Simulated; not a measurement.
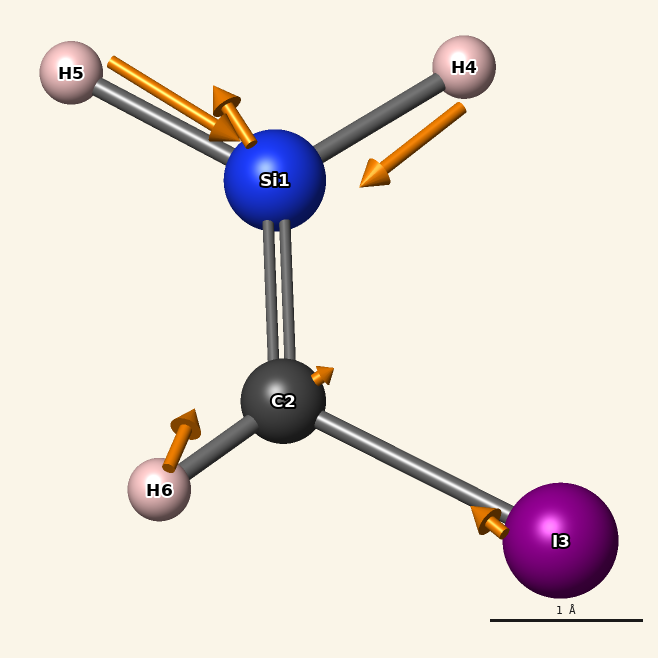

Arrows show the forces on the atoms, 0.7 Å of arrow for 1 eV/Å; forces under a tenth of the largest aren't drawn. Level of theory: ωB97M-V/def2-TZVPP.

> On which atom is the force largest, and how large is it?

On H5: 1.49 eV/Å.

> Along which bond is the force strongest?

Si1–H5, now 1.564 Å: the forces pull its atoms together, so a first step downhill shortens it.

List the force components in the frame of the picture (x right, y up, z towards the viewer), in eV/Å.

| atom | Fx | Fy | Fz |
| --- | --- | --- | --- |
| Si1 | −0.36 | 0.56 | −0.27 |
| C2 | 0.18 | 0.12 | 0.04 |
| I3 | −0.32 | 0.27 | −0.19 |
| H4 | −0.97 | −0.76 | 0.49 |
| H5 | 1.23 | −0.75 | 0.38 |
| H6 | 0.25 | 0.57 | −0.45 |

The wB97M-V/def2-TZVPP run behind this (6 atoms in its input) took 4.6 s on 4 threads (processor not recorded). The program was a development build.
